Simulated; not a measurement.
```xyz
6

C    -0.3255   -1.2519   -0.2935
Cl   -0.9068   -2.9693    0.0002
Cl   -1.5650   -0.2180   -0.9580
F    -1.4318   -0.4713    2.1651
Ge    0.1060   -1.1750    1.7018
H     0.5008   -1.3403   -1.0099
```

Geometry: PBE0-D3(BJ)/def2-SVP.

Method: isolated molecule in a Gaussian basis; Kohn-Sham density functional theory, functional PBE0.

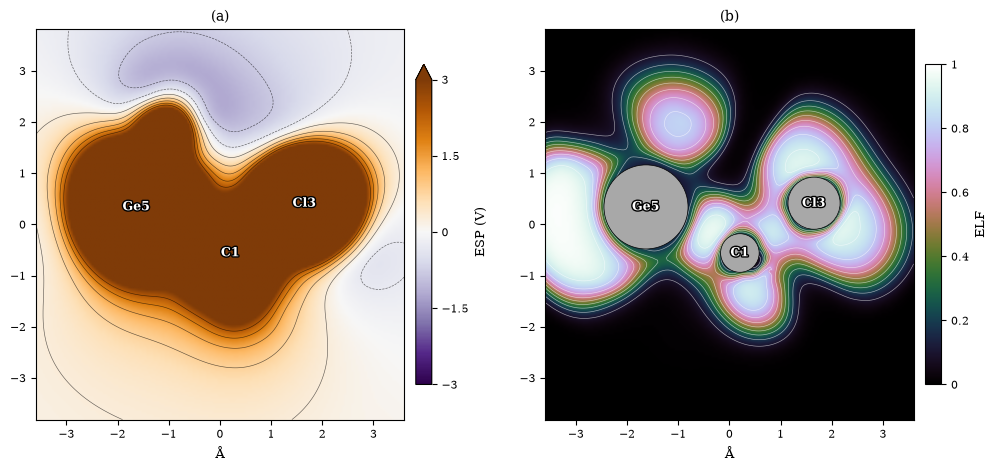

CHCl2FGe. (a) electrostatic potential; (b) electron localisation function on the plane of atoms Cl3, C1 and Ge5. Grey discs cover the atomic cores in the ELF map.

Q: What does the map show?

A: The section cuts through C, Cl and Ge sites. C–Cl (1.75 Å): the ELF peaks at about 0.90 between the atoms: a covalent bond. C–Ge (2.04 Å): the ELF peaks at about 0.95 in the valence shell of C, 0.7 Å from its nucleus, and is about 0.70 at the midpoint. The ELF also peaks beside Cl3 and F4, away from the bonds: lone-pair regions. Outside the dense part of the molecule the potential is most negative (−1.2 V) near F4, which lies off the plane.

The run behind this (6 atoms in its input) took 11 s (wall time) on one thread of Intel Xeon 6975P-C (Granite Rapids). Command: `dft run input.yaml --threads 1 --pin off --max-ram 2610MiB --events-out events.jsonl --progress --plain --runs-dir runs`. The host was shared, and the program was a development build.
